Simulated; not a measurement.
## K: single-point calculation

- system: K (6 atoms in the cell)
- method: DFT PBE, scalar-relativistic, plane waves, PAW, no spin polarisation

The structure was made by a generator, so it may or may not be a known phase. Figures and captions count atoms from 1; the log counts them from 0 in places.

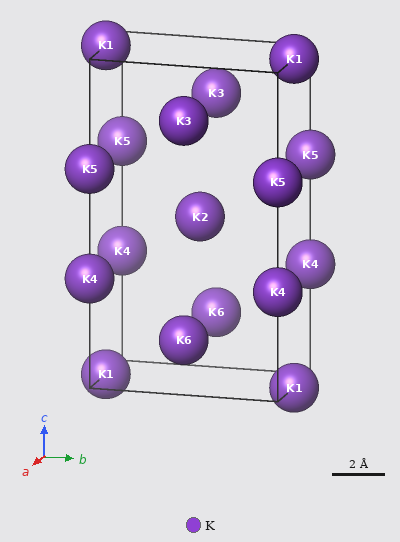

*The structure as given in the input (spheres-only view of the cell of the calculation, seen slightly off an axis; atoms are numbered from 1 in the order of the input). An atom can appear more than once, as a periodic image.*

### Input file
```yaml
crystal:
  lattice:
    - [0.0, 0.0, -4.5169896446]
    - [3.7761070006, -6.54040918, 0.0]
    - [-11.328321002, -6.5404091799, 0.0]
  atoms:
    - { symbol: K, position: [0.5, 1.0, 1.0] }
    - { symbol: K, position: [0.5, 0.5, 0.5] }
    - { symbol: K, position: [1.0, 0.5, 0.8333333333] }
    - { symbol: K, position: [0.0, 0.0, 0.3333333333] }
    - { symbol: K, position: [1.0, 0.0, 0.6666666667] }
    - { symbol: K, position: [0.0, 0.5, 0.1666666667] }
basis:
  ecutwfc: 420
kpoints:
  mp_grid: { grid: [6, 4, 2] }
hamiltonian:
  xc: pbe
scf:
  occupations: { method: gaussian, width: 0.2 }
  lower_state_search: "off"
output:
  forces: true
  stress: true
  eigenvalues: true
```

Hardware: 1 thread of Arm Neoverse N1, 90 GiB of memory available, shared host.

Launch command:
```bash
dft run input.yaml --threads 1 --pin off --max-ram 2560MiB --backend cpu --events-out ev --progress --plain --runs-dir out
```

### The program's output
```
Engine: dft, aarch64-unknown-linux-gnu
Pseudopotentials: kind: paw
Pseudopotential: K, paw, valence charge 9, recommended cutoff 420 eV (normal), K.paw
Functional definition: PBE
  parameter kappa = 0.804
  parameter beta = 0.06672455060314922
  exchange = pbe_x(kappa = kappa, mu = beta*pi^2/3)
  correlation = pbe_c(beta = beta)
Crystal: 6 atoms, lattice volume = 446.230 Å³
Basis set: ecut = 420 eV, 8809 PW (Γ), exchange–correlation on 64×108×180 points (8 copies of the dense FFT grid, shifted against one another)
Bands: 33, of which v1, the nominal top of the filled ones, is band 27 counted from 1 (26 counted from 0)
Symmetry: 16 space group operations
Space group: P6/mmm (ITA 191), of the structure as read, at distance tolerance 7.6e-5 Å
k-points: 24 of 48
Non-local potential: K, projectors of the file, l = 0: 3, l = 1: 2, l = 2: 2
PAW form: soft (Blöchl's): semilocal exchange-correlation on the pseudo side does not see the compensation charge
PAW one-centre angular grid: K, 110 points (default); XC on 64 Gauss nodes
Initial density: superposition of atomic densities (neutral atoms: chi_scale 0, normalization atom), corrected by the library's trained network
Initial wavefunctions: pseudopotential atomic-orbital guess
Functional: x = pbe(κ = 0.804, μ = 0.2195149727645171), c = pbe(β = 0.06672455060314922)
SCF iter   1: F=—  HF=-9226.690255 eV  |F-HF|=—  |Δ(HF+E_count)|=         —  Δρ=3.23e-4  dr2=4.66e-4  ethr=1.77e-3  ⟨swp⟩=7.4  Hψ=3724  notcnv=0
preconditioner: auto → Kerker (q_TF=auto, 1.919 Å⁻¹)  [metal: Δε(μ)=0.037 eV  Ē_g=1.846 eV  σ=0.200 eV  W_gap=0.10  n_scr=56 (ndim 8)  ℏωp=4.3 eV  f_vac=0.000  D(μ)=4.17/eV (n_scr^D=14)]
SCF iter   2: F=—  HF=-9226.691328 eV  |F-HF|=—  |Δ(HF+E_count)|=   1.07e-3  Δρ=1.90e-4  dr2=2.08e-4  ethr=8.63e-7  ⟨swp⟩=2.6  Hψ=1684  notcnv=0
SCF iter   3: F=—  HF=-9226.691778 eV  |F-HF|=—  |Δ(HF+E_count)|=   4.49e-4  Δρ=4.77e-5  dr2=3.05e-5  ethr=3.84e-7  ⟨swp⟩=2.1  Hψ=1345  notcnv=0
SCF iter   4: F=—  HF=-9226.691923 eV  |F-HF|=—  |Δ(HF+E_count)|=   1.46e-4  Δρ=1.82e-5  dr2=4.47e-6  ethr=5.64e-8  ⟨swp⟩=1.9  Hψ=864  notcnv=0
SCF iter   5: F=—  HF=-9226.691924 eV  |F-HF|=—  |Δ(HF+E_count)|=   9.79e-7  Δρ=5.96e-6  dr2=4.32e-7  ethr=8.27e-9  ⟨swp⟩=1.9  Hψ=868  notcnv=0
SCF iter   6: F=-9226.691924 eV  HF=-9226.691924 eV  |F-HF|=5.03e-9  |Δ(HF+E_count)|=   1.12e-7  Δρ=2.10e-6  dr2=5.21e-8  ethr=1.85e-10  ⟨swp⟩=8.7  Hψ=3863  notcnv=0
SCF 1 converged in 6 iterations: F = -9226.691924 eV  dr2 = 5.21e-8
  greatest PAW one-centre occupation: 0.988 electrons in one spin orbital (limit 2), on the K atom at site 5 (counted from 0), in its partial waves of l = 0
```

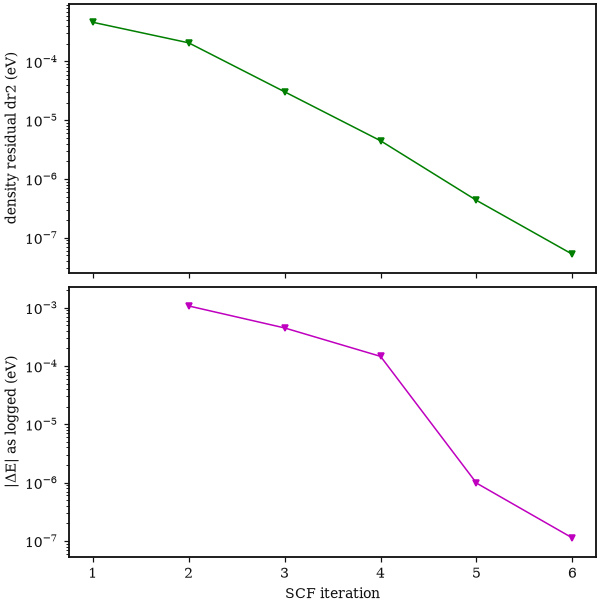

*Convergence of the self-consistent field: density residual dr2 and size of the energy change against the SCF iteration.*

The residual falls at every step.

```
SCF converged after 6 iterations
Free energy (F): -9226.691924 eV
Harris-Foulkes:  -9226.691924 eV  (|F-HF|=5.03e-9)
Internal energy: -9226.608479 eV  (E = F + TS)
E sigma→0 (E₀):  -9226.650202 eV
Entropy (-TS):   -0.083445 eV (-13.908 meV/atom)
Fermi energy:    1.724328 eV
--- Per-component energies (eV) ---
  E_band       = -860.303026
  E_kinetic    = 1513.214650
  E_local      = -4548.991585  (includes V_loc(G=0)·N_el)
  E_nonlocal   = 77.600954
  E_hartree    = 1624.739197
  E_xc         = -802.550697
  E_vxc        = -978.241109  (∫ρ·V_xc dr)
  E_paw        = -4691.080900  (= ΣΔE_a)
  E_vpaw       = -173.369192  (= ΣTr[D̂ρ^β])
  E_aug_tail   = -0.000019  (compensation charges beyond the density's cutoff)
  E_ewald      = -2399.540078
  E_smearing   = -0.083445  (= −TS)
  E_closure    = 0.000000  (closes the sum)
  Σ components = -9226.691924   (vs F -9226.691924, Δ=0.00e0)
--- Forces (eV/Å), atoms counted from 1 ---
  atom   1  K     -0.00000000    -0.00000000     0.00000000
  atom   2  K      0.00000000     0.00000000    -0.00000000
  atom   3  K      0.00001457     0.00000841     0.00000000
  atom   4  K      0.00001457     0.00000841     0.00000000
  atom   5  K     -0.00001457    -0.00000841     0.00000000
  atom   6  K     -0.00001457    -0.00000841     0.00000000
  max |Σ_I F_I| component: 5.17e-26 eV/Å
--- Stress (GPa, compression-positive) ---
       -0.036353      -0.056789       0.000000
       -0.056789       0.029221      -0.000000
        0.000000      -0.000000       0.009805
  P = ⅓ Tr σ = 0.0009 GPa (0.009 kbar)
--- Band table (eV; the first three rows and the last of 24) ---
  k-point 0: bands = ["-30.4585", "-30.4567", "-30.4550", "-30.4532", "-30.3668", "-30.3668", "-13.9730", "-13.9663", "-13.9662", "-13.9540", "-13.9302", "-13.9200", "-13.9200", "-13.9159", "-13.9126", "-13.9122", "-13.9090", "-13.9056", "-13.8463", "-13.8443", "-13.8436", "-13.8436", "-13.8281", "-13.8277", "-0.4233", "0.5488", "0.5515", "2.1327", "2.3582", "2.8649", "2.8651", "2.8719", "2.8725"]
  k-point 1: bands = ["-30.4578", "-30.4578", "-30.4539", "-30.4539", "-30.3668", "-30.3668", "-13.9698", "-13.9698", "-13.9623", "-13.9623", "-13.9224", "-13.9224", "-13.9161", "-13.9161", "-13.9145", "-13.9145", "-13.9069", "-13.9069", "-13.8456", "-13.8456", "-13.8439", "-13.8439", "-13.8279", "-13.8279", "-0.1721", "-0.1721", "1.6551", "1.6551", "2.3880", "2.3880", "2.4834", "2.4834", "3.5331"]
  k-point 2: bands = ["-30.4580", "-30.4562", "-30.4555", "-30.4537", "-30.3668", "-30.3668", "-13.9723", "-13.9691", "-13.9633", "-13.9483", "-13.9388", "-13.9217", "-13.9168", "-13.9148", "-13.9112", "-13.9109", "-13.9099", "-13.9066", "-13.8454", "-13.8453", "-13.8446", "-13.8438", "-13.8281", "-13.8278", "-0.2344", "0.7193", "0.7238", "1.1665", "2.0002", "2.0175", "3.0609", "3.0845", "3.4233"]
  k-point 23: bands = ["-30.4545", "-30.4545", "-30.4528", "-30.4528", "-30.3647", "-30.3647", "-13.9657", "-13.9657", "-13.9642", "-13.9642", "-13.9597", "-13.9597", "-13.9509", "-13.9509", "-13.9244", "-13.9244", "-13.9082", "-13.9082", "-13.8776", "-13.8776", "-13.8416", "-13.8416", "-13.8402", "-13.8402", "2.2255", "2.2255", "2.2528", "2.2528", "2.3832", "2.3832", "2.4127", "2.4127", "3.2677"]
```

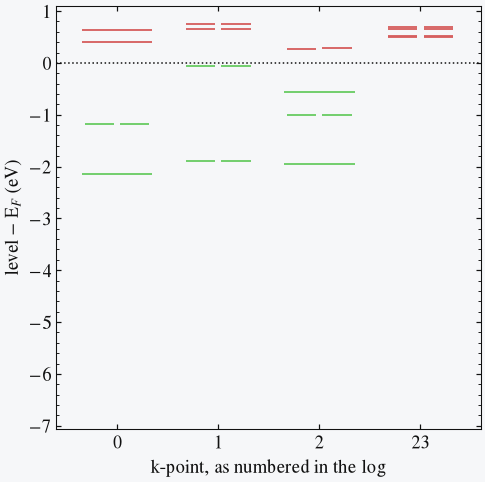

*Kohn–Sham levels near the Fermi level (dotted) at the few k-points that the log prints; levels within 0.02 eV of each other stand side by side.*

The system is metallic on the full mesh.

### Summary

- outcome: converged
- space group (tolerance 0.01 Å): P6/mmm (191)
- electrons treated: 54
- free energy: −9226.6919 eV
- Fermi energy: 1.724 eV
- gap on the k-point mesh: none (metallic)
- pressure: 0.00 GPa
- largest force (length of the vector): under 0.001 eV/Å
- wall time: 34 s
- peak memory: 0.61 GiB
